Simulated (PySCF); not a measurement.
# La(OH)2: other functionals and bases at one geometry

How far do other levels of theory move the description of La(OH)2, and what does each cost? It is a constructed species; whether it can be made isn't addressed.

Program: PySCF 2.14.0. Level of theory: several levels, as the steps say, no spin–orbit coupling. These are calculated values, not measurements.

1 further run of the same task is left out (for a known fault of the program).

## Step 1: Starting geometry

5 atoms, charge 0, spin multiplicity 1.

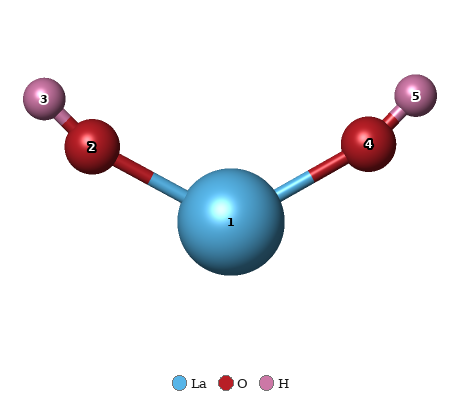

The structure; lanthanum blue, oxygen red, hydrogen pink; atoms are numbered from 1 in the order of the file.

Coordinates:

```xyz
5
charge 0, multiplicity 1
La    0.00000    0.00000   -0.52382
O     1.96413   -0.03753    0.55656
H     2.64043   -0.05096    1.23749
O    -1.96413    0.03753    0.55656
H    -2.64043    0.05096    1.23749
```

Formal oxidation states: La +2. Each metal's 1 4f electrons lie in its core potential, so multiplicities, spins and levels count the valence alone. For divalent La, Ce, Gd or Lu the extra electron is normally 5d or 6s, so this core forces an excited configuration. An earlier session relaxed this geometry at PBE0, La lcecp-0-SVP with ECP47, O def2-SVP, H def2-SVP (singlet, point group C2v).

At PBE0 on the finer grid: E = -177.538191 Eh, frontier levels not given, since the 4f levels lie in the core, Mulliken charge on La1 +0.90 e, largest force component 0.017 eV/Å. 

Levels to run: TPSSh; B3LYP; PBE0, TZVP. Hardware: 2 threads of Intel Xeon Platinum 8488C (Sapphire Rapids), shared host.

## Step 2: TPSSh

Input file run.py (the lines that set the calculation):

```python
mol = gto.M(atom='''
La     0.00000     0.00000    -0.52382
O      1.96413    -0.03753     0.55656
H      2.64043    -0.05096     1.23749
O     -1.96413     0.03753     0.55656
H     -2.64043     0.05096     1.23749''',
    basis={'La': 'lcecp-0-SVP', 'O': 'def2-SVP', 'H': 'def2-SVP'},
    ecp={'La': 'lcecp-0-SVP'},
    charge=0, spin=0)
mf = dft.RKS(mol, xc='TPSSH')
mf.grids.atom_grid = (75, 302)  # f atoms: unpruned, at least (60, 302)
mf = mf.density_fit()  # fitting sets: La AutoAux, O def2-universal-JKFIT, H def2-universal-JKFIT
mf.conv_tol = 1e-08; mf.max_cycle = 55
mf.kernel(dm0)  # dm0: the density of the relaxed state
```

On the command line:

```
> OMP_NUM_THREADS=2 python run.py
```

What it wrote:

```text
init E= -177.700993741337
cycle= 1 E= -177.701378146001  delta_E= -0.000384  |g|= 0.0149  |ddm|= 0.0686
cycle= 2 E= -177.701177258508  delta_E= 0.000201  |g|= 0.0347  |ddm|= 0.0412
cycle= 3 E= -177.701437352615  delta_E= -0.00026  |g|= 0.0017  |ddm|= 0.0242
cycle= 4 E= -177.701438390291  delta_E= -1.04e-06  |g|= 0.000214  |ddm|= 0.00288
cycle= 5 E= -177.701438400165  delta_E= -9.87e-09  |g|= 4.38e-05  |ddm|= 0.000238
Extra cycle  E= -177.701438398573  delta_E= 1.59e-09  |g|= 9.81e-05  |ddm|= 0.000116
converged SCF energy = -177.701438398573
```

Run time: 3.4 s. Hardware: 2 threads of Intel Xeon Platinum 8488C (Sapphire Rapids), shared host.

It gives: E = -177.701438 Eh, frontier levels not given, since the 4f levels lie in the core, Mulliken charge on La1 +0.86 e, largest force component 0.244 eV/Å. 

## Step 3: B3LYP

run.py (the lines that set the calculation), as its differences from that of step 2:

```diff
@@ -9,3 +9,3 @@
     charge=0, spin=0)
-mf = dft.RKS(mol, xc='TPSSH')
+mf = dft.RKS(mol, xc='B3LYP')
 mf.grids.atom_grid = (75, 302)  # f atoms: unpruned, at least (60, 302)
```

On the command line:

```
> OMP_NUM_THREADS=2 python run.py
```

What it wrote:

```text
init E= -177.714300709184
cycle= 1 E= -177.714963005685  delta_E= -0.000662  |g|= 0.0252  |ddm|= 0.106
cycle= 2 E= -177.714631138744  delta_E= 0.000332  |g|= 0.0479  |ddm|= 0.0478
cycle= 3 E= -177.715075972362  delta_E= -0.000445  |g|= 0.00335  |ddm|= 0.0339
cycle= 4 E= -177.715079224094  delta_E= -3.25e-06  |g|= 0.000186  |ddm|= 0.00423
cycle= 5 E= -177.715079234386  delta_E= -1.03e-08  |g|= 4.09e-05  |ddm|= 0.000291
cycle= 6 E= -177.71507923475  delta_E= -3.64e-10  |g|= 8.29e-06  |ddm|= 3.56e-05
Extra cycle  E= -177.715079234723  delta_E= 2.72e-11  |g|= 1.46e-05  |ddm|= 1.78e-05
converged SCF energy = -177.715079234723
```

It took 2.6 s on 2 threads of Intel Xeon Platinum 8488C (Sapphire Rapids), shared host.

Read off: E = -177.715079 Eh, frontier levels not given, since the 4f levels lie in the core, Mulliken charge on La1 +0.85 e, largest force component 0.250 eV/Å. 

## Step 4: PBE0, TZVP

Basis: La lcecp-0-TZVP with ECP47, O def2-TZVP, H def2-TZVP. 

Input file run.py (the lines that set the calculation):

```python
mol = gto.M(atom='''
La     0.00000     0.00000    -0.52382
O      1.96413    -0.03753     0.55656
H      2.64043    -0.05096     1.23749
O     -1.96413     0.03753     0.55656
H     -2.64043     0.05096     1.23749''',
    basis={'La': 'lcecp-0-TZVP', 'O': 'def2-TZVP', 'H': 'def2-TZVP'},
    ecp={'La': 'lcecp-0-TZVP'},
    charge=0, spin=0)
mf = dft.RKS(mol, xc='PBE0')
mf.grids.atom_grid = (75, 302)  # f atoms: unpruned, at least (60, 302)
mf = mf.density_fit()  # fitting sets: La AutoAux, O def2-universal-JKFIT, H def2-universal-JKFIT
mf.conv_tol = 1e-08; mf.max_cycle = 55
mf.kernel(dm0)  # dm0: free metal ions and neutral atoms
```

On the command line:

```
> OMP_NUM_THREADS=2 python run.py
```

What it wrote:

```text
init E= -186.190267302115
cycle= 1 E= -171.882580040379  delta_E= 14.3  |g|= 4.52  |ddm|= 3.68
cycle= 2 E= -161.983616662705  delta_E=  9.9  |g|= 7.32  |ddm|=  6.9
cycle= 3 E= -176.957761359374  delta_E=  -15  |g|= 1.95  |ddm|= 5.35
cycle= 4 E= -177.605359391613  delta_E= -0.648  |g|= 0.63  |ddm|= 1.82
cycle= 5 E= -177.724457273887  delta_E= -0.119  |g|= 0.203  |ddm|= 0.95
cycle= 6 E= -177.733808964788  delta_E= -0.00935  |g|= 0.0168  |ddm|= 0.179
cycle= 7 E= -177.733877500428  delta_E= -6.85e-05  |g|= 0.00417  |ddm|= 0.0388
cycle= 8 E= -177.733880923467  delta_E= -3.42e-06  |g|= 0.000926  |ddm|= 0.00436
cycle= 9 E= -177.733881123008  delta_E= -2e-07  |g|= 0.000248  |ddm|= 0.000907
cycle= 10 E= -177.733881135366  delta_E= -1.24e-08  |g|= 5.66e-05  |ddm|= 0.000192
cycle= 11 E= -177.733881136167  delta_E= -8.01e-10  |g|= 1.24e-06  |ddm|= 5.15e-05
Extra cycle  E= -177.733881136167  delta_E= -4.83e-13  |g|= 1.91e-06  |ddm|= 3.62e-06
converged SCF energy = -177.733881136167
```

Run time: 7.1 s. Hardware: 2 threads of Intel Xeon Platinum 8488C (Sapphire Rapids), shared host.

Read off: E = -177.733881 Eh, frontier levels not given, since the 4f levels lie in the core, Mulliken charge on La1 +1.19 e, largest force component 0.208 eV/Å. 

## Step 5: All levels side by side

| level | state | charge on La1 (e) | dipole (D) | largest force (eV/Å) | basis functions | time |
| --- | --- | --- | --- | --- | --- | --- |
| PBE0 (relaxed here) | singlet | 0.90 | 3.65 | 0.02 | 69 | 5.5 s |
| TPSSh | singlet | 0.86 | 3.58 | 0.24 | 69 | 3.4 s |
| B3LYP | singlet | 0.85 | 3.59 | 0.25 | 69 | 2.6 s |
| PBE0, TZVP | singlet | 1.19 | 4.07 | 0.21 | 121 | 7.1 s |

Times are on 2 threads of Intel Xeon Platinum 8488C (Sapphire Rapids), shared host; the first row also made further properties.

The largest leftover force, 0.25 eV/Å with B3LYP, stands at a geometry relaxed at another level. The Mulliken charge on La spans +0.85 to +1.19 e over the levels. With 4f in the core, its levels are missing from HOMO and gap. Total energies of different levels can't be compared. Spin–orbit coupling is left out throughout.
